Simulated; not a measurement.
# Calculations on CHClF$_{2}$Si

Part 1: Relaxation

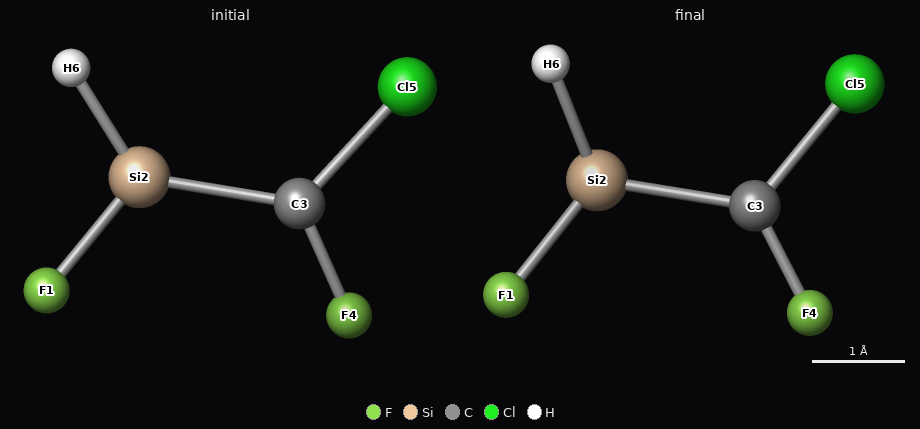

The structure of CHClF2Si before (left) and after (right) a relaxation, at one scale.

A ball-and-stick model, seen face on.

The run was meant to prepare an end point of a later path (torsion) calculation, from a guessed geometry; whether the relaxed structure still is that end point isn't judged here.

Theory: RKS LDA/def2-SVP. Settings: no spin polarisation; force threshold 0.015 eV/Å; at most 40 steps.

> Summarise the run.

After 9 accepted moves (10 points after the start) the energy has fallen by 0.199 eV. The largest force component goes from 1.5 to 0.014 eV/Å. The line search rejected the trial step at point 9 of the run, counted from 0. The atom that moves furthest after the best rigid fit is H6 (0.26 Å). Largest moves by element: H 0.26 Å, Si 0.18 Å, Cl 0.14 Å, F 0.14 Å, C 0.10 Å. Among the contacts that change: Si2–H6 1.434 → 1.494 Å, C3–F4 1.361 → 1.313 Å, C3–Cl5 1.741 → 1.720 Å, F1–Si2 1.602 → 1.621 Å. Among the angles between lasting bonds that change: C3–Si2–H6 128.2° → 113.3°, F1–Si2–H6 107.0° → 111.8°, Si2–C3–F4 120.7° → 125.3°.

Part 2: Relaxation

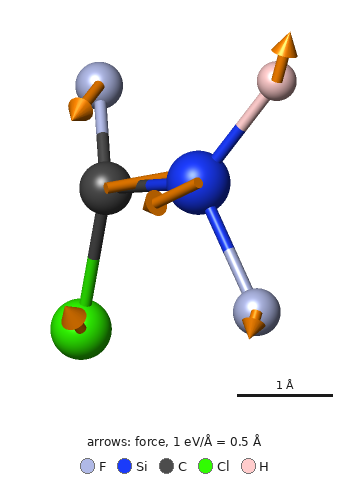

Starting geometry of CHClF$_{2}$Si with the computed forces as orange arrows. The picture is a ball-and-stick view, seen from a free direction.

The run was meant to prepare an end point of a later path (torsion) calculation, from a guessed geometry; whether the relaxed structure still is that end point isn't judged here.

The calculation used an electronic-structure code, RKS LDA/def2-SVP. Set-up: no spin polarisation; force threshold 0.015 eV/Å; at most 40 steps.

What follows when this structure is relaxed?

Answer. It isn't relaxed: the largest force vector, on the C atom, is 2.18 eV/Å. The final displacements follow the starting forces only in part (cosine between the two patterns 0.66). After 9 accepted moves (10 points after the start) the energy has fallen by 0.463 eV. Largest force component: 1.7 eV/Å at the start, 0.0067 eV/Å at the end. The line search rejected the trial step at point 7 of the run, counted from 0. The largest move after the best rigid fit is that of the C atom, 0.28 Å. By element the largest moves are C 0.28 Å, F 0.16 Å, H 0.14 Å, Si 0.11 Å, Cl 0.04 Å. Near-neighbour distances that change, for instance: H–Si 1.434 → 1.496 Å, C–F 1.361 → 1.318 Å, C–Cl 1.742 → 1.710 Å, F–Si 1.602 → 1.620 Å. Bond angles that change, for instance: C–Si–H 128.2° → 114.8°, F–Si–C 118.9° → 113.9°, F–Si–H 107.0° → 111.7°. Cost: 11 s on 1 thread of Intel(R) Xeon(R) 6975P-C (Granite Rapids), with other jobs on the host, peak memory 0.15 GiB.

Part 3: Path

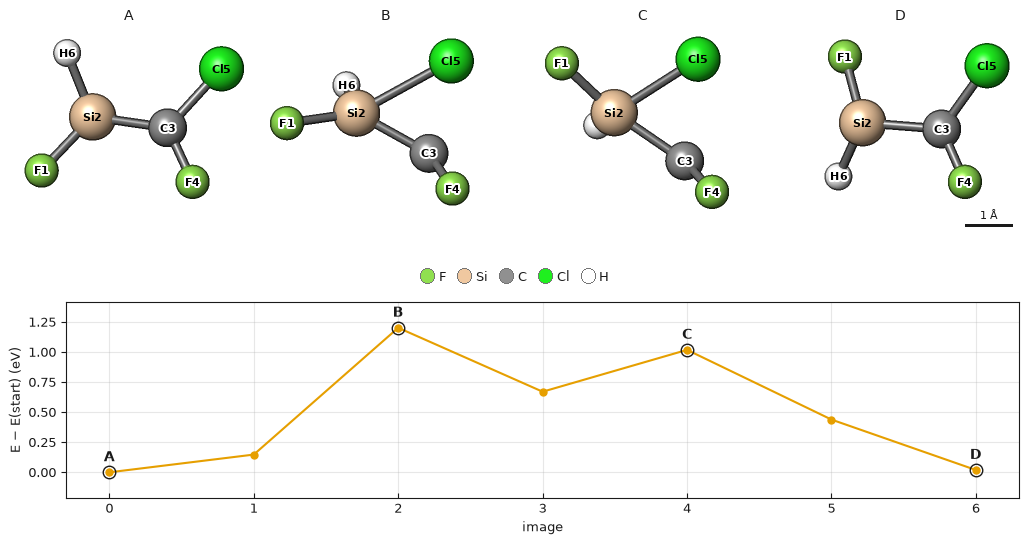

A nudged-elastic-band calculation for CHClF2Si. Images are numbered from 0 (start) to 6 (end). Frames A to D are images 0, 2, 4, 6. Style: ball-and-stick. Shown at a tilt.

Method: RKS LDA/def2-SVP.

Input
```yaml
crystal:
  periodic: [false, false, false]
  atoms:
    - { symbol: F, position_ang: [-1.209266, -1.165518, 1.420873] }
    - { symbol: Si, position_ang: [-0.641651, 0.152685, 0.667005] }
    - { symbol: C, position_ang: [0.389408, -0.133767, -0.73769] }
    - { symbol: F, position_ang: [0.343965, -1.195834, -1.507754] }
    - { symbol: Cl, position_ang: [1.185134, 1.202762, -1.472457] }
    - { symbol: H, position_ang: [-0.067581, 1.139663, 1.630033] }
basis:
  gaussian: { orbitals: def2-SVP }
hamiltonian:
  xc: lda
neb:
  order_check: false
  images: 5
  f_tol: 0.03
  max_iterations: 60
  final_atoms:
    - { symbol: F, position_ang: [-1.17497233, -1.23945954, 1.21126919] }
    - { symbol: Si, position_ang: [-0.63507622, 0.19430814, 0.68365982] }
    - { symbol: C, position_ang: [0.44803311, 0.08346908, -0.71000014] }
    - { symbol: F, position_ang: [1.07454789, 1.14411083, -1.17922109] }
    - { symbol: Cl, position_ang: [0.41291512, -1.22236298, -1.81293795] }
    - { symbol: H, position_ang: [-0.12543858, 1.03992547, 1.80724016] }
  initial_path:
    images:
      - { positions_ang: [[-1.209266, -1.165518, 1.420873], [-0.641651, 0.152685, 0.667005], [0.389408, -0.133767, -0.73769], [0.343965, -1.195834, -1.507754], [1.185134, 1.202762, -1.472457], [-0.067581, 1.139663, 1.630033]] }
      - { positions_ang: [[-0.91094877, -1.12468592, 1.5820769], [-0.61559931, 0.09579687, 0.67773574], [0.3772082, -0.16464134, -0.76200986], [0.13313974, -0.96102023, -1.66561359], [1.41362291, 0.99551558, -1.34447411], [-0.39741376, 1.15902604, 1.51229491]] }
      - { positions_ang: [[-0.61263154, -1.08385383, 1.7432808], [-0.58954763, 0.03890873, 0.68846648], [0.3650084, -0.19551568, -0.78632971], [-0.07768553, -0.72620646, -1.82347317], [1.64211182, 0.78826917, -1.21649122], [-0.72724652, 1.17838907, 1.39455683]] }
      - { positions_ang: [[-0.31431431, -1.04302175, 1.9044847], [-0.56349594, -0.0179794, 0.69919722], [0.3528086, -0.22639002, -0.81064957], [-0.28851079, -0.49139269, -1.98133276], [1.87060073, 0.58102275, -1.08850833], [-1.05707928, 1.19775211, 1.27681874]] }
      - { positions_ang: [[-0.60120032, -1.10850101, 1.67341286], [-0.58735604, 0.05278311, 0.69401809], [0.3845501, -0.12310365, -0.77709976], [0.1658421, 0.05377515, -1.7139622], [1.38470552, -0.02010583, -1.32998487], [-0.74653238, 1.14514323, 1.45362588]] }
      - { positions_ang: [[-0.88808632, -1.17398027, 1.44234103], [-0.61121613, 0.12354562, 0.68883895], [0.41629161, -0.01981728, -0.74354995], [0.620195, 0.59894299, -1.44659165], [0.89881032, -0.62123441, -1.57146141], [-0.43598548, 1.09253435, 1.63043302]] }
      - { positions_ang: [[-1.17497233, -1.23945954, 1.21126919], [-0.63507622, 0.19430814, 0.68365982], [0.44803311, 0.08346908, -0.71000014], [1.07454789, 1.14411083, -1.17922109], [0.41291512, -1.22236298, -1.81293795], [-0.12543858, 1.03992547, 1.80724016]] }
```

Run as
```bash
dft run input.yaml --threads 1 --pin off --max-ram 2048MiB --backend cpu --events-out ev --progress --plain --runs-dir out
```

> What happens along the path, and what is the barrier?

The path has more than one stage, and so few images may leave a stage unresolved. No bond forms or breaks between the ends, but on the way Si2–Cl5 closes (3.00 → 2.37 Å at the highest image). Among the angles between lasting bonds that change up to the highest image: F1–Si2–C3 116.3° → 135.1°, Si2–C3–F4 125.3° → 132.3°. The energy climbs by 1.20 eV to image 2 and then falls by 1.18 eV, so the end point sits at +0.02 eV. The profile has 2 maxima (images 2, 4) with a dip at image 3 (+0.67 eV), so the process runs in steps. The band converged in 44 iterations. The largest component of the band force went from 94 to 0.018 eV/Å. The climbing image converged on the top of the path. Its vibrational analysis gives one imaginary mode (236i cm⁻¹), as a transition state must have.
